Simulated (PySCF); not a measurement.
Geometry relaxation, with input and output: C$_{6}$H$_{18}$GaNO$_{3}$

The run: geometry relaxation of C$_{6}$H$_{18}$GaNO$_{3}$, SMILES C[O][Ga-]([O]C)([O]C)[N+](C)(C)C. Method and program: PBE0-D3(BJ)/ma-def2-SVP geometry optimisation, gas phase (PySCF 2.14.0).

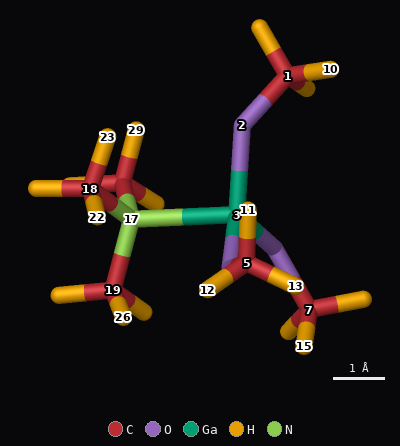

Fig. 1: The starting structure (stick view, seen at a tilt; atoms are numbered from 1 in the order of the input). Sticks mark near contacts. Bond lengths as drawn: C–H 1.09 to 1.10 Å, C–N 1.46 Å, C–O 1.41 Å, Ga–N 2.16 Å and Ga–O 1.78 Å.

### The input
```
{"job": {"xc": "PBE0", "basis": "ma-def2-SVP", "d3": "d3bj", "grid": 1, "kind": "geom"}, "charge": 0, "multiplicity": 1}
C     -0.508857     2.804021    -0.745799
O      0.088349     1.892471     0.150708
Ga    -0.064310     0.129693     0.364054
O      1.408321    -0.875998     0.439905
C      2.738402    -0.722496     0.000090
O     -1.561261    -0.633694    -0.233352
C     -1.827698    -1.879574    -0.838336
H     -1.516550     2.496017    -1.034187
H     -0.566350     3.775075    -0.242013
H      0.097382     2.913319    -1.650140
H      3.021473     0.327397    -0.108262
H      3.395098    -1.188853     0.743371
H      2.885329    -1.225430    -0.960719
H     -2.693943    -2.328128    -0.338869
H     -0.983131    -2.568378    -0.760714
H     -2.068877    -1.737452    -1.896465
N     -0.481114     0.122542     2.482245
C      0.596524     0.810585     3.179363
C     -0.563576    -1.260863     2.929944
C     -1.745620     0.803056     2.724972
H      0.405773     0.856128     4.257828
H      1.531566     0.283167     2.996527
H      0.690381     1.818652     2.777097
H     -0.735909    -1.318050     4.010792
H     -1.378719    -1.756395     2.403841
H      0.365024    -1.770682     2.675004
H     -2.010136     0.781859     3.788645
H     -2.527665     0.319095     2.140433
H     -1.661266     1.836085     2.390337
```

The first line tells a small driver script what to run in PySCF; the rest is the geometry in Å.

Run on 1 CPU thread, shared host.

Run as:
```bash
OMP_NUM_THREADS=1 python <driver script> task.json out
```

### Log
```
step   0  E = -2443.36762995  max force = 0.022432
step   1  E = -2443.37387964  max force = 0.009330
step   2  E = -2443.37424189  max force = 0.008089
step   3  E = -2443.37487368  max force = 0.002666
step   4  E = -2443.37497684  max force = 0.001411
step   5  E = -2443.37502230  max force = 0.000324
step   6  E = -2443.37501960  max force = 0.000325
step   7  E = -2443.37502730  max force = 0.000373
optimisation converged
```

### Trajectory as extended XYZ (Å, eV, eV/Å), 8 frames, from step=0 to step=7
```
29
Properties=species:S:1:pos:R:3:forces:R:3 step=0 energy=-66487.41977
C    -0.5089    2.8040   -0.7458    0.4697  -0.7897   0.8413
O     0.0883    1.8925    0.1507   -0.0076   0.8151  -0.2406
Ga   -0.0643    0.1297    0.3640   -0.0717  -0.0430   0.4784
O     1.4083   -0.8760    0.4399    0.7589  -0.3589  -0.0738
C     2.7384   -0.7225    0.0001   -1.1535  -0.0913   0.4395
O    -1.5613   -0.6337   -0.2334   -0.6106  -0.4973  -0.3177
C    -1.8277   -1.8796   -0.8383    0.2608   1.0528   0.5913
H    -1.5166    2.4960   -1.0342   -0.4031  -0.0598  -0.1658
H    -0.5664    3.7751   -0.2420   -0.0744   0.3191  -0.0212
H     0.0974    2.9133   -1.6501    0.1527   0.1053  -0.3422
H     3.0215    0.3274   -0.1083    0.1747   0.3950  -0.0634
H     3.3951   -1.1888    0.7434    0.3038  -0.0845   0.0855
H     2.8853   -1.2254   -0.9607    0.1432  -0.1483  -0.3221
H    -2.6939   -2.3281   -0.3389   -0.2377  -0.2409   0.0268
H    -0.9831   -2.5684   -0.7607    0.2999  -0.3194  -0.0134
H    -2.0689   -1.7374   -1.8965   -0.0977  -0.0586  -0.3468
N    -0.4811    0.1225    2.4823    0.0118  -0.0082  -0.1711
C     0.5965    0.8106    3.1794    0.1258   0.0528  -0.2400
C    -0.5636   -1.2609    2.9299    0.0641  -0.0882  -0.2391
C    -1.7456    0.8031    2.7250   -0.0299   0.0486  -0.2753
H     0.4058    0.8561    4.2578   -0.0669  -0.0062   0.2843
H     1.5316    0.2832    2.9965    0.2973  -0.1610  -0.0231
H     0.6904    1.8187    2.7771    0.0312   0.3230  -0.0836
H    -0.7359   -1.3180    4.0108   -0.0626   0.0037   0.2902
H    -1.3787   -1.7564    2.4038   -0.2611  -0.1705  -0.1164
H     0.3650   -1.7707    2.6750    0.2770  -0.1646  -0.0458
H    -2.0101    0.7819    3.7887   -0.0427  -0.0118   0.2839
H    -2.5277    0.3191    2.1404   -0.2527  -0.1405  -0.1458
H    -1.6613    1.8361    2.3903    0.0011   0.3275  -0.0737
29
Properties=species:S:1:pos:R:3:forces:R:3 step=1 energy=-66487.58983
C    -0.4733    2.7074   -0.7311   -0.0116   0.1168  -0.0267
O     0.1530    1.9190    0.2284    0.0389  -0.4798   0.1483
Ga   -0.0786    0.1222    0.4430   -0.0188  -0.0013   0.0922
O     1.4000   -0.9491    0.4842   -0.4763   0.1982   0.0402
C     2.6470   -0.6424   -0.0471    0.1440  -0.0704   0.0035
O    -1.6299   -0.6052   -0.1825    0.3401   0.3078   0.2041
C    -1.7478   -1.8487   -0.7932   -0.0877  -0.0829  -0.0557
H    -1.4835    2.3472   -1.0051    0.0081  -0.0020  -0.0077
H    -0.5794    3.7353   -0.3353   -0.0291  -0.0054  -0.0745
H     0.1227    2.7754   -1.6628   -0.0307   0.0034  -0.0077
H     2.8376    0.4443   -0.1393   -0.0234   0.0004   0.0016
H     3.4321   -1.0638    0.6102    0.0351   0.0460  -0.0712
H     2.7847   -1.0935   -1.0496    0.0200   0.0335  -0.0030
H    -2.6021   -2.3982   -0.3516    0.0289  -0.0449  -0.0483
H    -0.8486   -2.4855   -0.6856    0.0030   0.0198  -0.0019
H    -1.9544   -1.7409   -1.8760    0.0176  -0.0461   0.0073
N    -0.4921    0.1168    2.4925    0.0032  -0.0065  -0.0452
C     0.6159    0.7779    3.1849    0.1391   0.0836  -0.0293
C    -0.6138   -1.2767    2.9259    0.0177  -0.1479  -0.0552
C    -1.7456    0.8399    2.7161   -0.1160   0.0780  -0.0894
H     0.4262    0.8270    4.2719   -0.0104  -0.0101  -0.0066
H     1.5426    0.2190    3.0002    0.0014  -0.0256   0.0016
H     0.7360    1.7921    2.7813   -0.0131   0.0210   0.0050
H    -0.7950   -1.3357    4.0138   -0.0010   0.0152  -0.0052
H    -1.4477   -1.7517    2.3921   -0.0249   0.0137   0.0024
H     0.3108   -1.8117    2.6707    0.0182  -0.0033   0.0160
H    -2.0202    0.8274    3.7858    0.0153  -0.0047  -0.0010
H    -2.5417    0.3719    2.1218   -0.0100  -0.0204   0.0023
H    -1.6287    1.8787    2.3804    0.0225   0.0140   0.0043
29
Properties=species:S:1:pos:R:3:forces:R:3 step=2 energy=-66487.59969
C    -0.3741    2.5758   -0.7664   -0.1281   0.0989   0.0480
O     0.1324    1.8678    0.3230    0.0444   0.2486  -0.1155
Ga   -0.1108    0.1006    0.5889    0.0785   0.0003  -0.3510
O     1.3648   -0.9409    0.5714    0.1842  -0.0764  -0.0646
C     2.5190   -0.6124   -0.1395    0.1597  -0.0165   0.1043
O    -1.6289   -0.6273   -0.0564   -0.1787  -0.1074  -0.1322
C    -1.6685   -1.7701   -0.8548   -0.0791  -0.1591   0.1004
H    -1.3715    2.2140   -1.0898    0.0596   0.0074  -0.0003
H    -0.4871    3.6423   -0.4917    0.0172  -0.0487  -0.0329
H     0.2934    2.5391   -1.6505    0.0293  -0.0420   0.0385
H     2.6673    0.4809   -0.2523   -0.0362  -0.0462  -0.0003
H     3.4054   -1.0081    0.3941   -0.0323   0.0233  -0.0547
H     2.5311   -1.0561   -1.1548   -0.0537  -0.0028   0.0085
H    -2.5156   -2.4133   -0.5417    0.0554   0.0259  -0.0530
H    -0.7482   -2.3847   -0.7847   -0.0311   0.0516  -0.0117
H    -1.8262   -1.5292   -1.9240    0.0163   0.0626   0.0109
N    -0.5068    0.1232    2.5584   -0.0807  -0.0038   0.4159
C     0.6072    0.7975    3.2377    0.0572   0.0299   0.0657
C    -0.6279   -1.2710    3.0040   -0.0248  -0.0768   0.0479
C    -1.7651    0.8534    2.7583   -0.0714   0.0399   0.0396
H     0.4205    0.8529    4.3256    0.0023  -0.0033  -0.0400
H     1.5328    0.2348    3.0516   -0.0325   0.0175  -0.0001
H     0.7180    1.8099    2.8241   -0.0064  -0.0352   0.0066
H    -0.8127   -1.3168    4.0925    0.0138   0.0080  -0.0396
H    -1.4638   -1.7468    2.4716    0.0299   0.0228   0.0088
H     0.3004   -1.8059    2.7570   -0.0290   0.0134   0.0170
H    -2.0450    0.8561    3.8273    0.0080  -0.0025  -0.0384
H    -2.5556    0.3731    2.1642    0.0212   0.0078   0.0208
H    -1.6388    1.8874    2.4082    0.0071  -0.0373   0.0012
29
Properties=species:S:1:pos:R:3:forces:R:3 step=3 energy=-66487.61688
C    -0.4064    2.5651   -0.7977   -0.0121   0.0434   0.0536
O     0.1226    1.8824    0.2997   -0.0259   0.0461  -0.0702
Ga   -0.1031    0.1052    0.5658   -0.0467   0.0243   0.1371
O     1.3829   -0.9279    0.5687    0.1211  -0.0197  -0.0447
C     2.5420   -0.6058   -0.1411   -0.0081   0.0015   0.0620
O    -1.6248   -0.6453   -0.0649   -0.0187  -0.0638  -0.0560
C    -1.6389   -1.7721   -0.8906   -0.0569  -0.0335   0.0847
H    -1.3984    2.1841   -1.1084    0.0029  -0.0095  -0.0006
H    -0.5287    3.6335   -0.5427    0.0043  -0.0009  -0.0070
H     0.2584    2.5180   -1.6826    0.0188  -0.0188   0.0045
H     2.6909    0.4857   -0.2537   -0.0034  -0.0022  -0.0038
H     3.4261   -1.0055    0.3881    0.0017  -0.0076  -0.0010
H     2.5453   -1.0479   -1.1565   -0.0242  -0.0097  -0.0084
H    -2.4823   -2.4302   -0.6085    0.0109   0.0014  -0.0208
H    -0.7129   -2.3746   -0.8205    0.0079   0.0088  -0.0027
H    -1.7808   -1.5031   -1.9548    0.0072   0.0406  -0.0113
N    -0.5159    0.1227    2.5928    0.0319   0.0069  -0.1314
C     0.5981    0.8014    3.2684   -0.0499  -0.0374  -0.0055
C    -0.6350   -1.2726    3.0358   -0.0068   0.0581  -0.0010
C    -1.7765    0.8522    2.7832    0.0505  -0.0317   0.0192
H     0.4135    0.8580    4.3555    0.0068   0.0081   0.0057
H     1.5231    0.2403    3.0808    0.0077   0.0064  -0.0011
H     0.7044    1.8124    2.8528    0.0072   0.0033   0.0013
H    -0.8237   -1.3189    4.1226    0.0016  -0.0075   0.0053
H    -1.4668   -1.7477    2.4990    0.0032  -0.0102  -0.0064
H     0.2953   -1.8043    2.7939   -0.0015  -0.0091   0.0036
H    -2.0589    0.8626    3.8505   -0.0132   0.0064   0.0017
H    -2.5636    0.3650    2.1920   -0.0094   0.0021   0.0006
H    -1.6492    1.8821    2.4251   -0.0068   0.0042  -0.0077
29
Properties=species:S:1:pos:R:3:forces:R:3 step=4 energy=-66487.61969
C    -0.3908    2.5766   -0.8024   -0.0186  -0.0600   0.0405
O     0.0846    1.8816    0.3094    0.0119  -0.0351   0.0042
Ga   -0.1083    0.0969    0.5856    0.0241  -0.0112  -0.0539
O     1.4047   -0.9113    0.5983   -0.0651   0.0256  -0.0154
C     2.5493   -0.6263   -0.1461   -0.0478   0.0292   0.0408
O    -1.6271   -0.6944   -0.0206    0.0497   0.0206   0.0089
C    -1.6582   -1.7718   -0.9071    0.0172   0.0179   0.0725
H    -1.3805    2.2165   -1.1432   -0.0144   0.0065  -0.0166
H    -0.4966    3.6469   -0.5512    0.0038   0.0176  -0.0005
H     0.3006    2.5111   -1.6654    0.0145  -0.0009  -0.0067
H     2.7188    0.4599   -0.2762    0.0160   0.0144  -0.0099
H     3.4370   -1.0400    0.3652    0.0131  -0.0084  -0.0031
H     2.5138   -1.0803   -1.1558   -0.0065  -0.0096  -0.0132
H    -2.5120   -2.4298   -0.6626   -0.0085  -0.0085  -0.0153
H    -0.7416   -2.3906   -0.8669    0.0115  -0.0166  -0.0098
H    -1.7908   -1.4413   -1.9553   -0.0009   0.0191  -0.0141
N    -0.5156    0.1254    2.5975    0.0036  -0.0041  -0.0182
C     0.5904    0.8145    3.2738    0.0109   0.0045  -0.0039
C    -0.6261   -1.2669    3.0499   -0.0026  -0.0148  -0.0003
C    -1.7814    0.8449    2.7858   -0.0081   0.0089  -0.0049
H     0.4039    0.8738    4.3601   -0.0065   0.0005   0.0102
H     1.5207    0.2617    3.0891    0.0095  -0.0025  -0.0024
H     0.6903    1.8248    2.8556    0.0013   0.0086  -0.0014
H    -0.8197   -1.3081    4.1357   -0.0008   0.0053   0.0128
H    -1.4500   -1.7527    2.5111   -0.0053  -0.0061  -0.0080
H     0.3088   -1.7939    2.8169    0.0078  -0.0040   0.0021
H    -2.0638    0.8609    3.8527    0.0004  -0.0017   0.0125
H    -2.5654    0.3478    2.1990   -0.0085  -0.0050  -0.0007
H    -1.6642    1.8730    2.4194   -0.0017   0.0098  -0.0061
29
Properties=species:S:1:pos:R:3:forces:R:3 step=5 energy=-66487.62092
C    -0.4066    2.5417   -0.8171    0.0146  -0.0064  -0.0038
O     0.0640    1.8704    0.3100   -0.0020  -0.0167   0.0066
Ga   -0.1117    0.0871    0.5982    0.0080   0.0138  -0.0113
O     1.4091   -0.9028    0.6010   -0.0146   0.0065   0.0027
C     2.5391   -0.5970   -0.1560   -0.0052  -0.0138  -0.0110
O    -1.6229   -0.7291    0.0135    0.0096  -0.0002  -0.0042
C    -1.6401   -1.7717   -0.9127   -0.0101   0.0053   0.0108
H    -1.3936    2.1748   -1.1597   -0.0101  -0.0005  -0.0009
H    -0.5148    3.6173   -0.5887   -0.0017   0.0020  -0.0013
H     0.2920    2.4611   -1.6739   -0.0037   0.0027  -0.0029
H     2.6967    0.4920   -0.2806    0.0021   0.0097   0.0033
H     3.4396   -1.0070    0.3363    0.0027   0.0003  -0.0003
H     2.4923   -1.0435   -1.1694    0.0051   0.0056   0.0002
H    -2.4984   -2.4375   -0.7075   -0.0003  -0.0027  -0.0085
H    -0.7246   -2.3935   -0.8834    0.0066  -0.0060   0.0014
H    -1.7570   -1.4014   -1.9503    0.0018   0.0026  -0.0003
N    -0.5125    0.1263    2.6080   -0.0011  -0.0034   0.0138
C     0.5918    0.8238    3.2793    0.0054   0.0050  -0.0039
C    -0.6178   -1.2638    3.0698   -0.0007  -0.0116   0.0014
C    -1.7813    0.8424    2.7941   -0.0077   0.0045  -0.0029
H     0.4062    0.8873    4.3657   -0.0017  -0.0002   0.0023
H     1.5248    0.2747    3.0957    0.0013   0.0000  -0.0003
H     0.6864    1.8331    2.8567   -0.0011   0.0007  -0.0001
H    -0.8150   -1.2980    4.1554    0.0005   0.0041   0.0044
H    -1.4369   -1.7572    2.5302    0.0002  -0.0021  -0.0025
H     0.3208   -1.7882    2.8445    0.0010   0.0021   0.0020
H    -2.0606    0.8656    3.8619    0.0032  -0.0011   0.0046
H    -2.5650    0.3367    2.2139   -0.0013  -0.0019   0.0034
H    -1.6695    1.8680    2.4185   -0.0009   0.0018  -0.0028
29
Properties=species:S:1:pos:R:3:forces:R:3 step=6 energy=-66487.62085
C    -0.4278    2.5048   -0.8387    0.0072   0.0167   0.0008
O     0.0350    1.8589    0.3065   -0.0058   0.0100  -0.0070
Ga   -0.1177    0.0768    0.6101    0.0013  -0.0083   0.0047
O     1.4148   -0.8932    0.6011    0.0095   0.0028   0.0061
C     2.5343   -0.5647   -0.1622    0.0038  -0.0149  -0.0104
O    -1.6205   -0.7655    0.0420   -0.0067  -0.0019  -0.0112
C    -1.6318   -1.7696   -0.9255   -0.0073  -0.0025   0.0031
H    -1.4129    2.1309   -1.1803   -0.0003  -0.0026   0.0056
H    -0.5380    3.5852   -0.6344   -0.0022  -0.0047  -0.0026
H     0.2766    2.4070   -1.6889   -0.0018  -0.0020  -0.0028
H     2.6796    0.5278   -0.2735   -0.0029   0.0002   0.0069
H     3.4440   -0.9722    0.3152   -0.0008   0.0023   0.0018
H     2.4826   -0.9976   -1.1813    0.0045   0.0061  -0.0016
H    -2.4983   -2.4356   -0.7599    0.0019   0.0004  -0.0035
H    -0.7215   -2.4001   -0.9073   -0.0006   0.0003   0.0031
H    -1.7303   -1.3582   -1.9498    0.0021   0.0003  -0.0008
N    -0.5074    0.1253    2.6216   -0.0002   0.0004   0.0035
C     0.5948    0.8370    3.2818   -0.0009   0.0007   0.0019
C    -0.5997   -1.2623    3.0948    0.0000  -0.0010  -0.0001
C    -1.7810    0.8331    2.8093   -0.0026  -0.0021   0.0031
H     0.4140    0.9061    4.3689    0.0021   0.0002  -0.0010
H     1.5317    0.2947    3.0972   -0.0009   0.0009  -0.0005
H     0.6786    1.8443    2.8524   -0.0017  -0.0007  -0.0008
H    -0.7985   -1.2885    4.1805    0.0002   0.0004  -0.0011
H    -1.4123   -1.7680    2.5567    0.0010  -0.0027   0.0028
H     0.3447   -1.7792    2.8765    0.0003   0.0027  -0.0006
H    -2.0520    0.8653    3.8792    0.0028   0.0005  -0.0011
H    -2.5649    0.3144    2.2411    0.0003  -0.0007   0.0026
H    -1.6803    1.8554    2.4214   -0.0023  -0.0009  -0.0008
29
Properties=species:S:1:pos:R:3:forces:R:3 step=7 energy=-66487.62106
C    -0.4555    2.4961   -0.8413    0.0108   0.0130  -0.0131
O     0.0236    1.8570    0.3009   -0.0067   0.0067  -0.0007
Ga   -0.1177    0.0739    0.6071   -0.0104   0.0003   0.0135
O     1.4204   -0.8861    0.5981    0.0192  -0.0060   0.0093
C     2.5458   -0.5399   -0.1486    0.0056  -0.0053  -0.0183
O    -1.6164   -0.7746    0.0389   -0.0144  -0.0073  -0.0007
C    -1.6254   -1.7725   -0.9346    0.0030  -0.0015  -0.0176
H    -1.4430    2.1165   -1.1701    0.0040  -0.0017   0.0083
H    -0.5676    3.5770   -0.6412   -0.0022  -0.0031   0.0019
H     0.2396    2.3972   -1.6993   -0.0069   0.0000  -0.0005
H     2.6859    0.5551   -0.2417   -0.0032  -0.0057   0.0067
H     3.4531   -0.9498    0.3314   -0.0035   0.0012   0.0043
H     2.5069   -0.9570   -1.1749    0.0038   0.0062   0.0020
H    -2.4979   -2.4337   -0.7827    0.0007   0.0030   0.0040
H    -0.7193   -2.4093   -0.9119   -0.0059   0.0029   0.0034
H    -1.7109   -1.3538   -1.9573    0.0026  -0.0055   0.0025
N    -0.5057    0.1200    2.6205    0.0015   0.0033  -0.0009
C     0.5950    0.8394    3.2753   -0.0024   0.0001   0.0051
C    -0.5882   -1.2671    3.0972    0.0018   0.0064  -0.0026
C    -1.7824    0.8212    2.8128    0.0020  -0.0044   0.0011
H     0.4178    0.9099    4.3629    0.0020  -0.0002  -0.0024
H     1.5343    0.3020    3.0884   -0.0024   0.0011  -0.0008
H     0.6716    1.8464    2.8435   -0.0024  -0.0017  -0.0001
H    -0.7855   -1.2914    4.1833   -0.0001  -0.0024  -0.0044
H    -1.3979   -1.7802    2.5614    0.0014   0.0002   0.0040
H     0.3595   -1.7782    2.8795   -0.0002   0.0027  -0.0019
H    -2.0458    0.8577    3.8845    0.0012   0.0012  -0.0039
H    -2.5675    0.2945    2.2535    0.0032  -0.0006   0.0003
H    -1.6908    1.8419    2.4184   -0.0021  -0.0028   0.0014
```

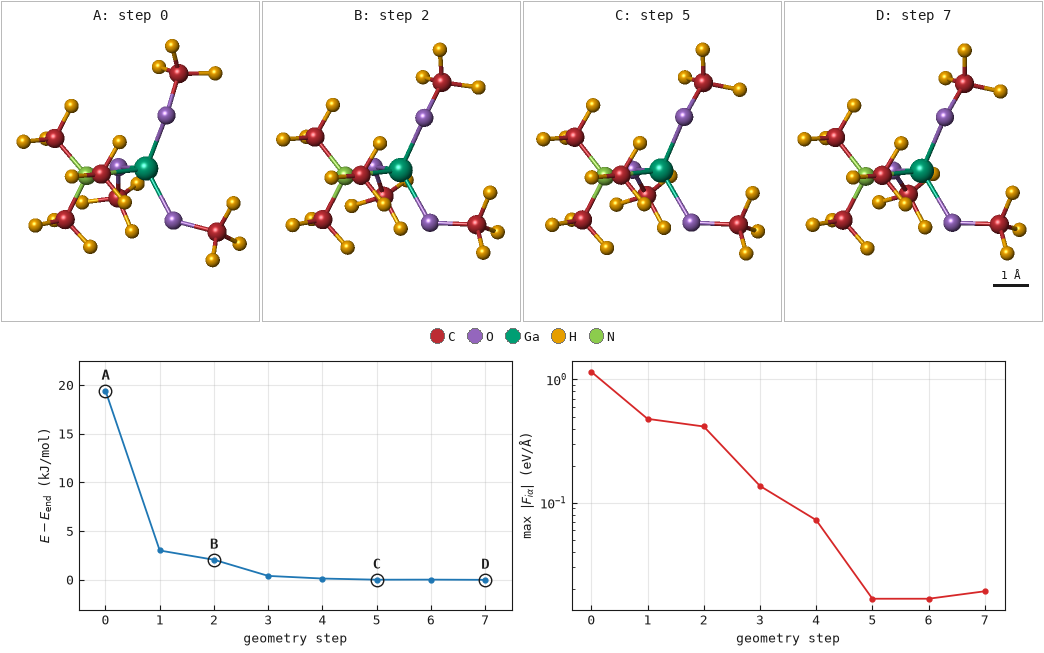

Fig. 2: Frames of the relaxation (ball-and-stick view, seen at a tilt) above the curves, on which the letters mark them (steps are counted from 0).

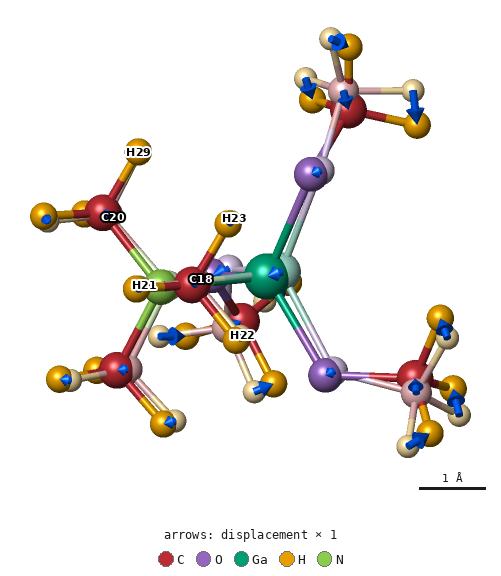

Fig. 3: Start (faint) and end (solid) with the displacements as blue arrows, at true length (ball-and-stick view, seen at a tilt). The two geometries are laid on each other by the best rigid fit. After 7 geometry steps the energy has fallen by 19.4 kJ/mol. The largest force component goes from 1.2 to 0.019 eV/Å. The largest move after the best rigid fit is that of H16, 0.56 Å. Largest moves by element: H 0.56 Å, C 0.32 Å, O 0.29 Å, Ga 0.25 Å, N 0.14 Å. Distances before and after: Ga3–N17 2.159 → 2.051 Å, Ga3–O4 1.785 → 1.813 Å, C1–O2 1.411 → 1.394 Å, C1–H10 1.094 → 1.109 Å. Among the angles that change: Ga3–O4–C5 134.8° → 123.8°, Ga3–O6–C7 132.9° → 124.0°, O4–Ga3–N17 96.6° → 100.2°. (Atoms are counted from 1 in the order of the input.)

### Results in brief

```tsv
quantity	value
outcome	converged
total energy	−2443.375027 hartree
dipole moment	3.20 D
point group	C1
wall time	5.1 min
peak memory	1.7 GiB
```

Hardware: one thread of AMD EPYC 9R45. The machine was shared with other jobs.
